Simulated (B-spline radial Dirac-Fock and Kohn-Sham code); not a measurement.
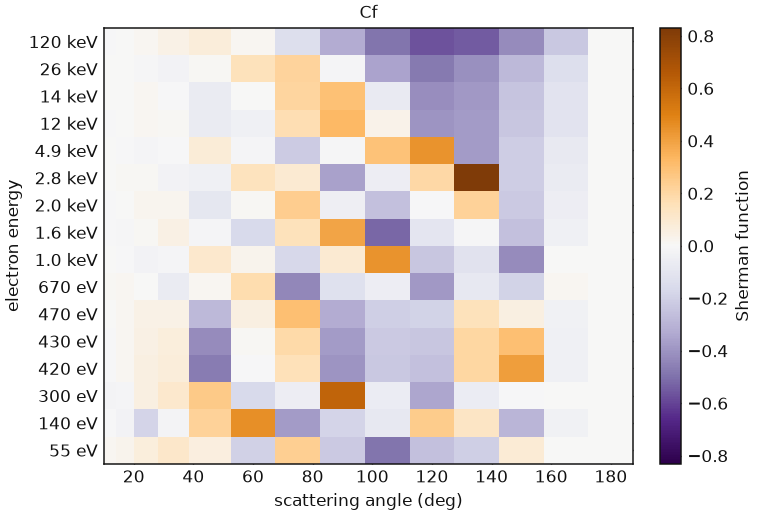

A map of the Sherman function for elastic electron scattering over angle and energy (one row an energy, not to scale). Species: the californium atom. Computed with a radial B-spline solver: Dirac partial waves in the static Dirac–Fock field with Furness–McCarthy exchange, no polarisation or absorption.

Question: Where on the map is the spin polarisation largest?

Answer: The largest polarisation on this grid is S = 0.83 at 2.81 keV and 135°. At the highest energy, 116 keV, the extreme is −0.57 near 120°. The model is rough under about 200 eV.
